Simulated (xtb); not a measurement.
# Run report: AlSiH₄BrO, geometry relaxation (part 1 of 4)

The run: geometry relaxation of AlSiH₄BrO. Method and program: GFN2-xTB (xtb 6.7.1).

The geometry comes from this level: PBE0-D4/def2-TZVP.

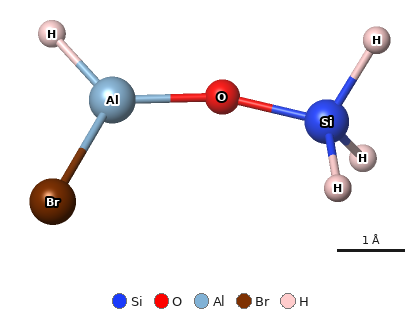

**Figure 1.** The input geometry (ball-and-stick view, seen at a tilt). Sticks mark near contacts.

### Results in brief

- outcome: converged
- electrons treated: 24
- total energy: −13.191620 hartree
- dispersion energy: −0.004953 hartree
- basis functions: 38
- HOMO: −11.74 eV
- LUMO: −6.90 eV
- zero-point energy: 0.036073 hartree
- dipole moment: 4.50 D
- wavenumbers, lowest and highest: 8 and 2280 cm⁻¹
- hardware: 1 thread of Arm Neoverse V2, 128 GiB of memory available, shared host
- peak memory: 0.071 GiB

### The input (input.xyz)
```
8
AlBrH4OSi
Si     0.25020     1.42960    -0.01940
O      0.22530    -0.16500     0.32210
Al    -0.13530    -1.79430     0.21040
Br    -1.48390    -2.48200    -1.45210
H     -0.43430     1.70140    -1.31080
H     -0.43910     2.17770     1.06360
H      1.65950     1.89100    -0.11050
H      0.44980    -2.81570     1.24110
```

### File .CHRG
```
0
```

### File .UHF
```
0
```

Launched with:
```bash
xtb input.xyz --ohess vtight > xtb.out 2> xtb.err
```

### Output
```
* xtb version 6.7.1
   ID    Z sym.   atoms
    1   14 Si     1
    2    8 O      2
    3   13 Al     3
    4   35 Br     4
    5    1 H      5-8

           -------------------------------------------------
          |                Calculation Setup                |
           -------------------------------------------------

          program call               : xtb input.xyz --ohess vtight
          coordinate file            : input.xyz
          omp threads                :                     1

           -------------------------------------------------
          |                 G F N 2 - x T B                 |
           -------------------------------------------------

      * Hamiltonian:
        H0-scaling (s, p, d)           1.850000    2.230000    2.230000
        zeta-weighting                 0.500000
      * Dispersion:
        s8                             2.700000
        a1                             0.520000
        a2                             5.000000
        s9                             5.000000
      * Repulsion:
        kExp                           1.500000    1.000000
        rExp                           1.000000
      * Coulomb:
        alpha                          2.000000
        third order                    shell-resolved
        anisotropic                    true
        a3                             3.000000
        a5                             4.000000
        cn-shift                       1.200000
        cn-exp                         4.000000
        max-rad                        5.000000

          ...................................................
          :                      SETUP                      :
          :.................................................:
          :  # basis functions                  38          :
          :  # atomic orbitals                  35          :
          :  # shells                           15          :
          :  # electrons                        24          :
          :  max. iterations                   250          :
          :  Hamiltonian                  GFN2-xTB          :
          :  restarted?                      false          :
          :  GBSA solvation                  false          :
          :  PC potential                    false          :
          :  electronic temp.          300.0000000     K    :
          :  accuracy                    1.0000000          :
          :  -> integral cutoff          0.2500000E+02      :
          :  -> integral neglect         0.1000000E-07      :
          :  -> SCF convergence          0.1000000E-05 Eh   :
          :  -> wf. convergence          0.1000000E-03 e    :
          :  Broyden damping             0.4000000          :
          :  net charge                          0          :
          :  unpaired electrons                  0          :
          ...................................................

 iter      E             dE          RMSdq      gap      omega  full diag
   1    -13.1273025 -0.131273E+02  0.172E+01    4.90       0.0  T
   2    -13.2388142 -0.111512E+00  0.961E+00    4.47       1.0  T
   3    -13.2439558 -0.514153E-02  0.491E+00    4.21       1.0  T
   4    -13.2519043 -0.794854E-02  0.205E+00    4.38       1.0  T
   5    -13.2535550 -0.165067E-02  0.935E-01    4.56       1.0  T
   6    -13.2539545 -0.399475E-03  0.592E-01    4.49       1.0  T
   7    -13.2541973 -0.242846E-03  0.420E-01    4.55       1.0  T
   8    -13.2543151 -0.117817E-03  0.306E-01    4.59       1.0  T
   9    -13.2543669 -0.517453E-04  0.196E-01    4.57       1.0  T
  10    -13.2543900 -0.230928E-04  0.702E-02    4.58       1.0  T
  11    -13.2544000 -0.100284E-04  0.259E-02    4.57       1.4  T
  12    -13.2544018 -0.185123E-05  0.599E-03    4.57       5.9  T
  13    -13.2544018 -0.837449E-08  0.209E-03    4.57      16.9  T
  14    -13.2544018 -0.411760E-08  0.758E-04    4.57      46.7  T
  15    -13.2544018 -0.469598E-10  0.182E-04    4.57     194.8  T

   *** convergence criteria satisfied after 15 iterations ***

         #    Occupation            Energy/Eh            Energy/eV
      -------------------------------------------------------------
         1        2.0000           -0.8403400             -22.8668
       ...           ...                  ...                  ...
         6        2.0000           -0.5081206             -13.8267
         7        2.0000           -0.4812510             -13.0955
         8        2.0000           -0.4425191             -12.0416
         9        2.0000           -0.4415132             -12.0142
        10        2.0000           -0.4372457             -11.8981
        11        2.0000           -0.4313349             -11.7372
        12        2.0000           -0.4294591             -11.6862 (HOMO)
        13                         -0.2614689              -7.1149 (LUMO)
        14                         -0.2035299              -5.5383
        15                         -0.1869678              -5.0877
        16                         -0.1836872              -4.9984
        17                         -0.1768758              -4.8130
       ...                                ...                  ...
        35                          1.5819281              43.0465
      -------------------------------------------------------------
                  HL-Gap            0.1679902 Eh            4.5712 eV
             Fermi-level           -0.3454640 Eh           -9.4006 eV

 SCC (total)                   0 d,  0 h,  0 min,  0.006 sec
 SCC setup                      ...        0 min,  0.000 sec (  0.974%)
 Dispersion                     ...        0 min,  0.000 sec (  0.373%)
 classical contributions        ...        0 min,  0.000 sec (  0.081%)
 integral evaluation            ...        0 min,  0.001 sec ( 13.323%)
 iterations                     ...        0 min,  0.004 sec ( 63.491%)
 molecular gradient             ...        0 min,  0.001 sec ( 20.713%)
 printout                       ...        0 min,  0.000 sec (  0.878%)

         :::::::::::::::::::::::::::::::::::::::::::::::::::::
         ::                     SUMMARY                     ::
         :::::::::::::::::::::::::::::::::::::::::::::::::::::
         :: total energy             -13.186596551374 Eh    ::
         :: gradient norm              0.035253338325 Eh/a0 ::
         :: HOMO-LUMO gap              4.571246230338 eV    ::
         ::.................................................::
         :: SCC energy               -13.254397635020 Eh    ::
         :: -> isotropic ES            0.069824080683 Eh    ::
         :: -> anisotropic ES          0.000013349467 Eh    ::
         :: -> anisotropic XC         -0.016724800585 Eh    ::
         :: -> dispersion             -0.005109593707 Eh    ::
         :: repulsion energy           0.067801083646 Eh    ::
         :: add. restraining           0.000000000000 Eh    ::
         :: total charge               0.000000000000 e     ::
         :::::::::::::::::::::::::::::::::::::::::::::::::::::

      -----------------------------------------------------------
     |                   =====================                   |
     |                        A N C O P T                        |
     |                   =====================                   |
     |               Approximate Normal Coordinate               |
     |                Rational Function Optimizer                |
      -----------------------------------------------------------

          ...................................................
          :                      SETUP                      :
          :.................................................:
          :   optimization level         verytight          :
          :   max. optcycles                   200          :
          :   ANC micro-cycles                  20          :
          :   degrees of freedom                18          :
          :.................................................:
          :   RF solver                   davidson          :
          :   write xtbopt.log                true          :
          :   linear?                        false          :
          :   energy convergence         0.1000000E-06 Eh   :
          :   grad. convergence          0.2000000E-03 Eh/α :
          :   maximum RF displ.          1.0000000          :
          :   Hlow (freq-cutoff)         0.1000000E-01      :
          :   Hmax (freq-cutoff)         5.0000000          :
          :   S6 in model hess.         20.0000000          :
          ...................................................

generating ANC from exact Hessian ...
Using Lindh-Hessian (1995)
 Shifting diagonal of input Hessian by    1.0405100336642905E-002
 Lowest  eigenvalues of input Hessian
    0.010000    0.010124    0.000000    0.000000    0.000000    0.000000
    0.000000    0.000000    0.010473    0.013818    0.022340    0.028387
    0.028406    0.034687    0.047172    0.062121    0.110598    0.163339
 Highest eigenvalues
    0.261978    0.378896    0.561442    0.604101    0.828904    2.020039

........................................................................
.............................. CYCLE    1 ..............................
........................................................................

 iter      E             dE          RMSdq      gap      omega  full diag
   1    -13.2544018 -0.132544E+02  0.640E-05    4.57       0.0  T
   2    -13.2544018 -0.352607E-11  0.359E-05    4.57     986.0  T
   3    -13.2544018 -0.747846E-12  0.277E-05    4.57    1278.0  T
     SCC iter.                  ...        0 min,  0.001 sec
     gradient                   ...        0 min,  0.001 sec
 * total energy  :   -13.1865966 Eh     change       -0.2788525E-10 Eh
   gradient norm :     0.0352535 Eh/α   predicted     0.0000000E+00 (-100.00%)
   displ. norm   :     0.2371941 α      lambda       -0.4063297E-02
   maximum displ.:     0.1637515 α      in ANC's #9, #5, #8, ...

........................................................................
.............................. CYCLE    2 ..............................
........................................................................

 iter      E             dE          RMSdq      gap      omega  full diag
   1    -13.2622783 -0.132623E+02  0.930E-01    4.69       0.0  T
   2    -13.2623028 -0.244621E-04  0.615E-01    4.71       1.0  T
   3    -13.2623082 -0.535882E-05  0.105E-01    4.74       1.0  T
   4    -13.2623130 -0.485627E-05  0.784E-02    4.74       1.0  T
   5    -13.2623146 -0.162736E-05  0.336E-02    4.74       1.1  T
   6    -13.2623148 -0.145223E-06  0.194E-02    4.73       1.8  T
   7    -13.2623150 -0.244301E-06  0.106E-02    4.74       3.4  T
   8    -13.2623151 -0.746446E-07  0.606E-03    4.74       5.8  T
   9    -13.2623151 -0.308930E-07  0.219E-03    4.74      16.1  T
  10    -13.2623151 -0.368633E-08  0.990E-04    4.74      35.7  T
  11    -13.2623151 -0.422098E-09  0.298E-04    4.74     118.6  T
     SCC iter.                  ...        0 min,  0.002 sec
     gradient                   ...        0 min,  0.001 sec
 * total energy  :   -13.1893414 Eh     change       -0.2744879E-02 Eh
   gradient norm :     0.0179723 Eh/α   predicted    -0.2145951E-02 ( -21.82%)
   displ. norm   :     0.2006983 α      lambda       -0.1283056E-02
   maximum displ.:     0.1395017 α      in ANC's #5, #4, #9, ...

........................................................................
.............................. CYCLE    3 ..............................
........................................................................

 iter      E             dE          RMSdq      gap      omega  full diag
   1    -13.2651417 -0.132651E+02  0.652E-01    4.78       0.0  T
   2    -13.2652311 -0.893705E-04  0.564E-01    4.78       1.0  T
   3    -13.2652437 -0.126011E-04  0.314E-01    4.79       1.0  T
   4    -13.2652417  0.200853E-05  0.157E-01    4.79       1.0  T
   5    -13.2652481 -0.641018E-05  0.342E-02    4.79       1.0  T
   6    -13.2652483 -0.194489E-06  0.215E-02    4.79       1.6  T
   7    -13.2652484 -0.914010E-07  0.659E-03    4.79       5.4  T
   8    -13.2652484 -0.203530E-07  0.318E-03    4.79      11.1  T
   9    -13.2652484 -0.706477E-08  0.171E-03    4.79      20.6  T
  10    -13.2652484 -0.235691E-08  0.438E-04    4.79      80.8  T
  11    -13.2652484 -0.384297E-10  0.297E-04    4.79     119.2  T
     SCC iter.                  ...        0 min,  0.002 sec
     gradient                   ...        0 min,  0.001 sec
 * total energy  :   -13.1900221 Eh     change       -0.6806865E-03 Eh
   gradient norm :     0.0097446 Eh/α   predicted    -0.6673707E-03 (  -1.96%)
   displ. norm   :     0.2890583 α      lambda       -0.1036060E-02
   maximum displ.:     0.1843405 α      in ANC's #3, #5, #4, ...

........................................................................
.............................. CYCLE    4 ..............................
........................................................................

 iter      E             dE          RMSdq      gap      omega  full diag
   1    -13.2663108 -0.132663E+02  0.123E+00    4.84       0.0  T
   2    -13.2670393 -0.728428E-03  0.723E-01    4.78       1.0  T
   3    -13.2670587 -0.194079E-04  0.398E-01    4.77       1.0  T
   4    -13.2670579  0.771701E-06  0.139E-01    4.77       1.0  T
   5    -13.2670645 -0.661838E-05  0.421E-02    4.77       1.0  T
   6    -13.2670649 -0.349339E-06  0.226E-02    4.77       1.6  T
   7    -13.2670652 -0.291680E-06  0.138E-02    4.77       2.6  T
   8    -13.2670653 -0.139973E-06  0.614E-03    4.77       5.8  T
   9    -13.2670653 -0.294420E-07  0.226E-03    4.77      15.7  T
  10    -13.2670653 -0.383221E-08  0.914E-04    4.77      38.7  T
  11    -13.2670653 -0.493435E-09  0.527E-04    4.77      67.1  T
     SCC iter.                  ...        0 min,  0.002 sec
     gradient                   ...        0 min,  0.001 sec
 * total energy  :   -13.1897627 Eh     change        0.2594467E-03 Eh
   gradient norm :     0.0149944 Eh/α   predicted    -0.5613124E-03 (-316.35%)
   displ. norm   :     0.1573951 α      lambda       -0.1446873E-02
   maximum displ.:     0.1361258 α      in ANC's #3, #4, #1, ...

........................................................................
.............................. CYCLE    5 ..............................
........................................................................

 iter      E             dE          RMSdq      gap      omega  full diag
   1    -13.2679019 -0.132679E+02  0.842E-01    4.87       0.0  T
   2    -13.2682861 -0.384269E-03  0.456E-01    4.91       1.0  T
   3    -13.2682955 -0.935103E-05  0.269E-01    4.90       1.0  T
   4    -13.2682896  0.586042E-05  0.121E-01    4.91       1.0  T
   5    -13.2683006 -0.109922E-04  0.234E-02    4.91       1.5  T
   6    -13.2683008 -0.163678E-06  0.130E-02    4.91       2.7  T
   7    -13.2683009 -0.973300E-07  0.852E-03    4.91       4.2  T
   8    -13.2683009 -0.498487E-07  0.463E-03    4.91       7.6  T
   9    -13.2683009 -0.166522E-07  0.156E-03    4.91      22.7  T
  10    -13.2683009 -0.172449E-08  0.647E-04    4.91      54.7  T
  11    -13.2683009 -0.168965E-09  0.430E-04    4.91      82.1  T
     SCC iter.                  ...        0 min,  0.002 sec
     gradient                   ...        0 min,  0.001 sec
 * total energy  :   -13.1905486 Eh     change       -0.7859158E-03 Eh
   gradient norm :     0.0121432 Eh/α   predicted    -0.7413578E-03 (  -5.67%)
   displ. norm   :     0.1488426 α      lambda       -0.6917607E-03
   maximum displ.:     0.1246662 α      in ANC's #4, #3, #11, ...

........................................................................
.............................. CYCLE    6 ..............................
........................................................................

 iter      E             dE          RMSdq      gap      omega  full diag
   1    -13.2642872 -0.132643E+02  0.440E-01    4.82       0.0  T
   2    -13.2643564 -0.691161E-04  0.278E-01    4.79       1.0  T
   3    -13.2643651 -0.869350E-05  0.191E-01    4.80       1.0  T
   4    -13.2643709 -0.580132E-05  0.654E-02    4.79       1.0  T
   5    -13.2643729 -0.206735E-05  0.299E-02    4.80       1.2  T
   6    -13.2643734 -0.431435E-06  0.221E-02    4.80       1.6  T
   7    -13.2643736 -0.265772E-06  0.132E-02    4.80       2.7  T
   8    -13.2643738 -0.168886E-06  0.437E-03    4.80       8.1  T
   9    -13.2643738 -0.157648E-07  0.237E-03    4.80      14.9  T
  10    -13.2643738 -0.301484E-08  0.683E-04    4.80      51.8  T
  11    -13.2643738 -0.271607E-09  0.426E-04    4.80      83.0  T
     SCC iter.                  ...        0 min,  0.002 sec
     gradient                   ...        0 min,  0.001 sec
 * total energy  :   -13.1907560 Eh     change       -0.2074516E-03 Eh
   gradient norm :     0.0094704 Eh/α   predicted    -0.3535446E-03 (  70.42%)
   displ. norm   :     0.1281767 α      lambda       -0.3967540E-03
   maximum displ.:     0.0917615 α      in ANC's #4, #5, #8, ...
```

Cost: the xtb run behind this (8 atoms in its input) took 0.25 s of wall time on one thread of Arm Neoverse V2. The machine was shared with other jobs, which can slow a run.
